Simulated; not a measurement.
**Run report: CH5F2NSi, nudged elastic band (part 1 of 2)**

CH5F2NSi, computed with RKS PBE0-D4/def2-SVP.

The run did not end well. It belongs to a series of runs on one base structure; here: band between the two ends.

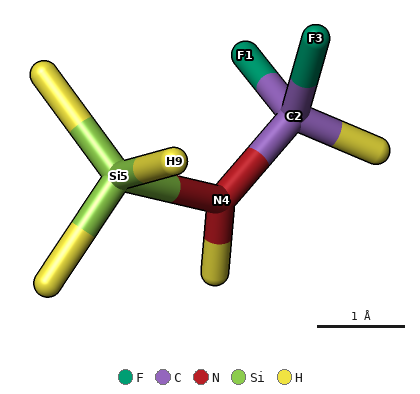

**Figure 1.** The input geometry (stick view, seen at a tilt; atoms are numbered from 1 in the order of the input). Bond lengths as drawn: C–F 1.35 to 1.36 Å, C–H 1.10 Å, C–N 1.40 Å, H–N 1.01 Å, H–Si 1.49 Å and N–Si 1.76 Å.

**What the run reported**

- outcome: not converged
- highest image above the start (band not converged): 4.975 eV
- highest image above the end: 4.284 eV
- hardware: 2 threads of Intel Xeon (Sapphire Rapids), 16 GiB of memory available, shared host
- wall time: 11 min (CPU time 22 min)
- peak memory: 0.24 GiB

**What went wrong**

The run did not converge: “NEB band did not converge after 60 iterations: max|band force component| = 4.17e0 eV/Å (threshold 3.0e-2); raise `neb.max_iterations` in a new run, which can start from the last band evaluated (`neb.initial_path`, with `crystal.atoms` and `neb.final_atoms` set to its first and last images), add images, or start from endpoints closer to local minima …” Its last values aren't those of a finished run.

**The input**
```yaml
crystal:
  periodic: [false, false, false]
  atoms:
    - { symbol: F, position_ang: [-0.259169, -2.195401, 0.178371] }
    - { symbol: C, position_ang: [-0.894647, -1.000639, 0.339322] }
    - { symbol: F, position_ang: [-0.664117, -0.623129, 1.617427] }
    - { symbol: "N", position_ang: [-0.407957, -0.005127, -0.509379] }
    - { symbol: Si, position_ang: [0.963438, 1.02876, -0.140033] }
    - { symbol: H, position_ang: [-1.973973, -1.194684, 0.206767] }
    - { symbol: H, position_ang: [-0.727138, -0.079236, -1.467737] }
    - { symbol: H, position_ang: [2.158628, 0.261917, 0.318991] }
    - { symbol: H, position_ang: [0.623943, 2.048622, 0.892598] }
    - { symbol: H, position_ang: [1.263993, 1.707814, -1.433526] }
basis:
  gaussian: { orbitals: def2-SVP }
hamiltonian:
  xc: pbe0
  dispersion: d4
neb:
  order_check: false
  images: 7
  f_tol: 0.03
  max_iterations: 60
  final_atoms:
    - { symbol: F, position_ang: [-0.43250419, -0.88406209, 1.47261747] }
    - { symbol: C, position_ang: [-0.16097409, -0.6283178, 0.1375905] }
    - { symbol: F, position_ang: [0.42198878, -1.76955217, -0.31952198] }
    - { symbol: "N", position_ang: [-1.32137264, -0.40116392, -0.61153126] }
    - { symbol: Si, position_ang: [1.10477112, 0.82446468, 0.05880655] }
    - { symbol: H, position_ang: [-1.95521978, -1.19842952, -0.55898985] }
    - { symbol: H, position_ang: [-1.80753049, 0.44098858, -0.31871945] }
    - { symbol: H, position_ang: [2.2294178, 0.51828884, 0.98528735] }
    - { symbol: H, position_ang: [0.40337993, 2.06946314, 0.49448002] }
    - { symbol: H, position_ang: [1.60104455, 0.97721727, -1.33721835] }
  initial_path:
    images:
      - { positions_ang: [[-0.259169, -2.195401, 0.178371], [-0.894647, -1.000639, 0.339322], [-0.664117, -0.623129, 1.617427], [-0.407957, -0.005127, -0.509379], [0.963438, 1.02876, -0.140033], [-1.973973, -1.194684, 0.206767], [-0.727138, -0.079236, -1.467737], [2.158628, 0.261917, 0.318991], [0.623943, 2.048622, 0.892598], [1.263993, 1.707814, -1.433526]] }
      - { positions_ang: [[-0.6333649, -2.12279384, 0.08839663], [-0.92717507, -0.98794869, 0.36576106], [-0.5639343, -0.87601516, 1.53426268], [-0.34136557, -0.07834973, -0.52090933], [0.92124496, 1.01939001, -0.15576133], [-1.45675107, -0.97537604, 0.34082361], [-0.74729639, -0.07486116, -1.4285162], [2.07486551, 0.34685257, 0.44525698], [0.44925874, 2.05785937, 0.76352875], [1.30751908, 1.64013967, -1.43004185]] }
      - { positions_ang: [[-1.00756079, -2.05018668, -0.00157775], [-0.95970313, -0.97525839, 0.39220012], [-0.4637516, -1.12890131, 1.45109835], [-0.27477414, -0.15157245, -0.53243967], [0.87905193, 1.01002003, -0.17148965], [-0.93952914, -0.75606809, 0.47488022], [-0.76745477, -0.07048631, -1.3892954], [1.99110302, 0.43178813, 0.57152297], [0.27457448, 2.06709675, 0.63445951], [1.35104516, 1.57246533, -1.42655769]] }
      - { positions_ang: [[-1.38175669, -1.97757952, -0.09155212], [-0.9922312, -0.96256808, 0.41863918], [-0.36356891, -1.38178747, 1.36793403], [-0.20818272, -0.22479518, -0.54397], [0.83685889, 1.00065004, -0.18721798], [-0.42230722, -0.53676013, 0.60893682], [-0.78761316, -0.06611147, -1.35007461], [1.90734053, 0.5167237, 0.69778895], [0.09989022, 2.07633412, 0.50539026], [1.39457124, 1.504791, -1.42307354]] }
      - { positions_ang: [[-1.75595258, -1.90497236, -0.18152649], [-1.02475927, -0.94987778, 0.44507824], [-0.26338621, -1.63467362, 1.28476971], [-0.14159129, -0.2980179, -0.55550033], [0.79466586, 0.99128006, -0.20294631], [0.09491471, -0.31745218, 0.74299343], [-0.80777154, -0.06173663, -1.31085381], [1.82357804, 0.60165926, 0.82405494], [-0.07479404, 2.08557149, 0.37632101], [1.43809732, 1.43711666, -1.41958938]] }
      - { positions_ang: [[-1.42509049, -1.64974479, 0.2320095], [-0.80881297, -0.86948778, 0.3682063], [-0.09204246, -1.66839326, 0.88369679], [-0.43653663, -0.32380441, -0.56950807], [0.87219217, 0.94957621, -0.1375081], [-0.41761891, -0.53769651, 0.41749761], [-1.05771128, 0.06394467, -1.06282022], [1.92503798, 0.58081666, 0.86436304], [0.04474945, 2.0815444, 0.40586076], [1.47883413, 1.32214181, -1.39899662]] }
      - { positions_ang: [[-1.09422839, -1.39451722, 0.64554549], [-0.59286668, -0.78909779, 0.29133437], [0.07930129, -1.7021129, 0.48262387], [-0.73148196, -0.34959091, -0.5835158], [0.94971849, 0.90787237, -0.07206988], [-0.93015253, -0.75794085, 0.09200179], [-1.30765101, 0.18962598, -0.81478663], [2.02649792, 0.55997405, 0.90467114], [0.16429294, 2.07751731, 0.43540052], [1.51957094, 1.20716697, -1.37840387]] }
      - { positions_ang: [[-0.76336629, -1.13928966, 1.05908148], [-0.37692038, -0.7087078, 0.21446243], [0.25064503, -1.73583254, 0.08155095], [-1.0264273, -0.37537742, -0.59752353], [1.02724481, 0.86616852, -0.00663167], [-1.44268615, -0.97818519, -0.23349403], [-1.55759075, 0.31530728, -0.56675304], [2.12795786, 0.53913145, 0.94497925], [0.28383644, 2.07349022, 0.46494027], [1.56030774, 1.09219212, -1.35781111]] }
      - { positions_ang: [[-0.43250419, -0.88406209, 1.47261747], [-0.16097409, -0.6283178, 0.1375905], [0.42198878, -1.76955217, -0.31952198], [-1.32137264, -0.40116392, -0.61153126], [1.10477112, 0.82446468, 0.05880655], [-1.95521978, -1.19842952, -0.55898985], [-1.80753049, 0.44098858, -0.31871945], [2.2294178, 0.51828884, 0.98528735], [0.40337993, 2.06946314, 0.49448002], [1.60104455, 0.97721727, -1.33721835]] }
```

Launch command:
```bash
dft run input.yaml --threads 2 --pin off --max-ram 3072MiB --backend cpu --events-out ev --progress --plain --runs-dir out
```

**What the program printed**
```
Engine: dft, x86_64-unknown-linux-gnu
Functional definition: PBE0
  parameter a = 0.25
  parameter kappa = 0.804
  parameter beta = 0.06672455060314922
  exchange = (1 - a)*pbe_x(kappa = kappa, mu = beta*pi^2/3) + a*exact_x
  correlation = pbe_c(beta = beta)
1057 factors; integrals over basis functions are off by at most 3.6e-4 eV
mean field evaluation 1: about -15896.4221 eV, gradient 4.6e1 eV
mean field evaluation 2: about -15893.9202 eV, gradient 5.7e1 eV
mean field evaluation 4: about -15900.2045 eV, gradient 2.4e0 eV
mean field evaluation 8: about -15900.2432 eV, gradient 9.3e-2 eV
mean field -15900.24320036 eV, -584.3231600412 hartree, gradient 3.5e-5 eV, S^2 0.000000; 0 other end points of the search recorded, 0 dependent functions left out
the calculation of the forces begins
reference -15900.24322355 eV, -584.3231608936 hartree; 25, 25 occupied and 74, 74 virtual orbitals, 1057 factors
1057 factors; integrals over basis functions are off by at most 1.3e-3 eV
mean field evaluation 16: about -15895.7753 eV, gradient 4.6e1 eV
mean field -15899.54998162 eV, -584.2976847226 hartree, gradient 2.6e-5 eV, S^2 0.000000; 0 other end points of the search recorded, 0 dependent functions left out
[... from here on the field's lines of each further geometry are left out, up to the last ...]
NEB iter   1: max|band force component| = 1.022e3 eV/Å  barrier→ = 160.0607 eV  barrier← = 159.3698 eV  Δτ_max = 0.2000 Å  (240 SCF iters)
NEB iter   2: max|band force component| = 2.590e2 eV/Å  barrier→ = 63.1231 eV  barrier← = 62.4322 eV  Δτ_max = 0.2000 Å  (238 SCF iters)
NEB iter   3: max|band force component| = 1.774e2 eV/Å  barrier→ = 39.3427 eV  barrier← = 38.6519 eV  Δτ_max = 0.2000 Å  (224 SCF iters)
NEB iter   4: max|band force component| = 1.021e2 eV/Å  barrier→ = 23.5423 eV  barrier← = 22.8515 eV  Δτ_max = 0.1972 Å  (217 SCF iters)
NEB iter   5: max|band force component| = 5.184e1 eV/Å  barrier→ = 12.9227 eV  barrier← = 12.2319 eV  Δτ_max = 0.2000 Å  (226 SCF iters)
NEB iter   6: max|band force component| = 2.804e1 eV/Å  barrier→ = 7.3886 eV  barrier← = 6.6978 eV  Δτ_max = 0.2000 Å  (220 SCF iters)
NEB iter   7: max|band force component| = 1.365e1 eV/Å  barrier→ = 6.2116 eV  barrier← = 5.5208 eV  Δτ_max = 0.2000 Å  (224 SCF iters)
NEB iter   8: max|band force component| = 8.693e0 eV/Å  barrier→ = 6.2322 eV  barrier← = 5.5413 eV  Δτ_max = 0.1011 Å  (216 SCF iters)
NEB iter   9: max|band force component| = 5.981e0 eV/Å  barrier→ = 5.1870 eV  barrier← = 4.4962 eV  Δτ_max = 0.1003 Å  (208 SCF iters)
NEB iter  10: max|band force component| = 4.081e0 eV/Å  barrier→ = 4.4072 eV  barrier← = 3.7163 eV  Δτ_max = 0.1038 Å  (197 SCF iters)
NEB iter  11: max|band force component| = 2.332e0 eV/Å  barrier→ = 3.9286 eV  barrier← = 3.2377 eV  Δτ_max = 0.1033 Å  (199 SCF iters)
NEB iter  12: max|band force component| = 2.321e0 eV/Å  barrier→ = 3.6042 eV  barrier← = 2.9134 eV  Δτ_max = 0.1019 Å  (198 SCF iters)
NEB iter  13: max|band force component| = 2.315e0 eV/Å  barrier→ = 3.3862 eV  barrier← = 2.6954 eV  Δτ_max = 0.2000 Å  (197 SCF iters)
NEB iter  14: max|band force component| = 2.028e0 eV/Å  barrier→ = 3.1475 eV  barrier← = 2.4567 eV  Δτ_max = 0.1976 Å  (193 SCF iters)
NEB iter  15: max|band force component| = 1.797e0 eV/Å  barrier→ = 3.0519 eV  barrier← = 2.3611 eV  Δτ_max = 0.1983 Å  (202 SCF iters)
NEB iter  16: max|band force component| = 1.274e0 eV/Å  barrier→ = 2.9995 eV  barrier← = 2.3087 eV  Δτ_max = 0.1970 Å  (197 SCF iters)
NEB iter  17: max|band force component| = 1.091e0 eV/Å  barrier→ = 3.0577 eV  barrier← = 2.3669 eV  Δτ_max = 0.2000 Å  (198 SCF iters)
NEB iter  18: max|band force component| = 1.671e0 eV/Å  barrier→ = 3.1981 eV  barrier← = 2.5073 eV  Δτ_max = 0.1020 Å  (202 SCF iters)
NEB iter  19: max|band force component| = 6.995e-1 eV/Å  barrier→ = 3.0604 eV  barrier← = 2.3696 eV  Δτ_max = 0.2000 Å  (190 SCF iters)
NEB iter  20: max|band force component| = 5.857e-1 eV/Å  barrier→ = 3.2449 eV  barrier← = 2.5541 eV  Δτ_max = 0.1997 Å  (195 SCF iters)
NEB iter  21: max|band force component| = 6.020e-1 eV/Å  barrier→ = 3.2175 eV  barrier← = 2.5266 eV  Δτ_max = 0.1998 Å  (200 SCF iters)
NEB iter  22: max|band force component| = 7.193e-1 eV/Å  barrier→ = 3.2544 eV  barrier← = 2.5636 eV  Δτ_max = 0.1000 Å  (199 SCF iters)
NEB iter  23: max|band force component| = 5.422e-1 eV/Å  barrier→ = 3.2104 eV  barrier← = 2.5196 eV  Δτ_max = 0.1000 Å  (195 SCF iters)
NEB iter  24: max|band force component| = 6.694e-1 eV/Å  barrier→ = 3.2077 eV  barrier← = 2.5169 eV  Δτ_max = 0.1001 Å  (198 SCF iters)
NEB iter  25: max|band force component| = 1.021e0 eV/Å  barrier→ = 3.3072 eV  barrier← = 2.6163 eV  Δτ_max = 0.1998 Å  (197 SCF iters)
NEB iter  26: max|band force component| = 1.159e0 eV/Å  barrier→ = 3.4534 eV  barrier← = 2.7626 eV  Δτ_max = 0.1974 Å  (193 SCF iters)
NEB iter  27: max|band force component| = 1.453e0 eV/Å  barrier→ = 3.5716 eV  barrier← = 2.8808 eV  Δτ_max = 0.1997 Å  (194 SCF iters)
NEB iter  28: max|band force component| = 1.850e0 eV/Å  barrier→ = 3.6941 eV  barrier← = 3.0033 eV  Δτ_max = 0.1985 Å  (205 SCF iters)
NEB iter  29: max|band force component| = 2.196e0 eV/Å  barrier→ = 3.7785 eV  barrier← = 3.0877 eV  Δτ_max = 0.2000 Å  (202 SCF iters)
NEB iter  30: max|band force component| = 2.056e0 eV/Å  barrier→ = 3.9235 eV  barrier← = 3.2326 eV  Δτ_max = 0.1979 Å  (206 SCF iters)
NEB iter  31: max|band force component| = 1.835e0 eV/Å  barrier→ = 3.9632 eV  barrier← = 3.2724 eV  Δτ_max = 0.1994 Å  (202 SCF iters)
NEB iter  32: max|band force component| = 1.760e0 eV/Å  barrier→ = 4.0396 eV  barrier← = 3.3487 eV  Δτ_max = 0.2000 Å  (201 SCF iters)
NEB iter  33: max|band force component| = 1.586e0 eV/Å  barrier→ = 4.0705 eV  barrier← = 3.3796 eV  Δτ_max = 0.2000 Å  (207 SCF iters)
NEB iter  34: max|band force component| = 1.616e0 eV/Å  barrier→ = 4.2088 eV  barrier← = 3.5180 eV  Δτ_max = 0.1963 Å  (209 SCF iters)
NEB iter  35: max|band force component| = 1.802e0 eV/Å  barrier→ = 4.1360 eV  barrier← = 3.4452 eV  Δτ_max = 0.2000 Å  (197 SCF iters)
NEB iter  36: max|band force component| = 2.274e0 eV/Å  barrier→ = 3.9776 eV  barrier← = 3.2868 eV  Δτ_max = 0.1933 Å  (205 SCF iters)
NEB iter  37: max|band force component| = 2.436e0 eV/Å  barrier→ = 3.8104 eV  barrier← = 3.1195 eV  Δτ_max = 0.2000 Å  (187 SCF iters)
NEB iter  38: max|band force component| = 2.439e0 eV/Å  barrier→ = 3.6952 eV  barrier← = 3.0043 eV  Δτ_max = 0.1972 Å  (200 SCF iters)
NEB iter  39: max|band force component| = 2.607e0 eV/Å  barrier→ = 3.7177 eV  barrier← = 3.0269 eV  Δτ_max = 0.1747 Å  (201 SCF iters)
NEB iter  40: max|band force component| = 2.739e0 eV/Å  barrier→ = 3.7425 eV  barrier← = 3.0517 eV  Δτ_max = 0.1988 Å  (193 SCF iters)
NEB iter  41: max|band force component| = 3.612e0 eV/Å  barrier→ = 3.7622 eV  barrier← = 3.0714 eV  Δτ_max = 0.1779 Å  (190 SCF iters)
NEB iter  42: max|band force component| = 4.312e0 eV/Å  barrier→ = 3.8509 eV  barrier← = 3.1600 eV  Δτ_max = 0.1960 Å  (195 SCF iters)
NEB iter  43: max|band force component| = 4.795e0 eV/Å  barrier→ = 3.9017 eV  barrier← = 3.2108 eV  Δτ_max = 0.2000 Å  (198 SCF iters)
NEB iter  44: max|band force component| = 5.103e0 eV/Å  barrier→ = 3.9321 eV  barrier← = 3.2412 eV  Δτ_max = 0.2000 Å  (194 SCF iters)
NEB iter  45: max|band force component| = 5.258e0 eV/Å  barrier→ = 3.9477 eV  barrier← = 3.2569 eV  Δτ_max = 0.1999 Å  (181 SCF iters)
NEB iter  46: max|band force component| = 5.145e0 eV/Å  barrier→ = 4.4921 eV  barrier← = 3.8013 eV  Δτ_max = 0.1800 Å  (197 SCF iters)
NEB iter  47: max|band force component| = 4.591e0 eV/Å  barrier→ = 5.4466 eV  barrier← = 4.7558 eV  Δτ_max = 0.1521 Å  (203 SCF iters)
NEB iter  48: max|band force component| = 3.946e0 eV/Å  barrier→ = 5.9604 eV  barrier← = 5.2696 eV  Δτ_max = 0.1469 Å  (191 SCF iters)
NEB iter  49: max|band force component| = 3.529e0 eV/Å  barrier→ = 6.4215 eV  barrier← = 5.7306 eV  Δτ_max = 0.1444 Å  (202 SCF iters)
NEB iter  50: max|band force component| = 3.173e0 eV/Å  barrier→ = 6.8346 eV  barrier← = 6.1437 eV  Δτ_max = 0.1754 Å  (200 SCF iters)
NEB iter  51: max|band force component| = 2.883e0 eV/Å  barrier→ = 7.2668 eV  barrier← = 6.5760 eV  Δτ_max = 0.2000 Å  (192 SCF iters)
NEB iter  52: max|band force component| = 2.615e0 eV/Å  barrier→ = 7.6381 eV  barrier← = 6.9472 eV  Δτ_max = 0.2000 Å  (206 SCF iters)
NEB iter  53: max|band force component| = 3.151e0 eV/Å  barrier→ = 8.1218 eV  barrier← = 7.4310 eV  Δτ_max = 0.1020 Å  (210 SCF iters)
NEB iter  54: max|band force component| = 3.531e0 eV/Å  barrier→ = 8.2392 eV  barrier← = 7.5484 eV  Δτ_max = 0.1057 Å  (205 SCF iters)
NEB iter  55: max|band force component| = 3.883e0 eV/Å  barrier→ = 8.2369 eV  barrier← = 7.5461 eV  Δτ_max = 0.2000 Å  (207 SCF iters)
NEB iter  56: max|band force component| = 3.650e0 eV/Å  barrier→ = 7.9951 eV  barrier← = 7.3043 eV  Δτ_max = 0.1990 Å  (211 SCF iters)
NEB iter  57: max|band force component| = 5.205e0 eV/Å  barrier→ = 7.0357 eV  barrier← = 6.3449 eV  Δτ_max = 0.0997 Å  (210 SCF iters)
NEB iter  58: max|band force component| = 5.923e0 eV/Å  barrier→ = 6.4941 eV  barrier← = 5.8033 eV  Δτ_max = 0.2000 Å  (201 SCF iters)
NEB iter  59: max|band force component| = 5.638e0 eV/Å  barrier→ = 5.4728 eV  barrier← = 4.7819 eV  Δτ_max = 0.2000 Å  (199 SCF iters)
the calculation of the forces begins
reference -15899.46983705 eV, -584.2947394640 hartree; 25, 25 occupied and 74, 74 virtual orbitals, 1057 factors
these checks for a lower state are left out or cut short: starts, cluster_reference, orbital_swaps, neighbouring_geometries, increment
1057 factors; integrals over basis functions are off by at most 9.1e-4 eV
mean field -15899.38743634 eV, -584.2917112936 hartree, gradient 1.5e-5 eV, S^2 0.000000; 0 other end points of the search recorded, 0 dependent functions left out
the calculation of the forces begins
reference -15899.38745868 eV, -584.2917121145 hartree; 25, 25 occupied and 74, 74 virtual orbitals, 1057 factors
NEB iter  60: max|band force component| = 4.175e0 eV/Å  barrier→ = 4.9748 eV  barrier← = 4.2839 eV  Δτ_max = 0.1976 Å  (201 SCF iters)
```
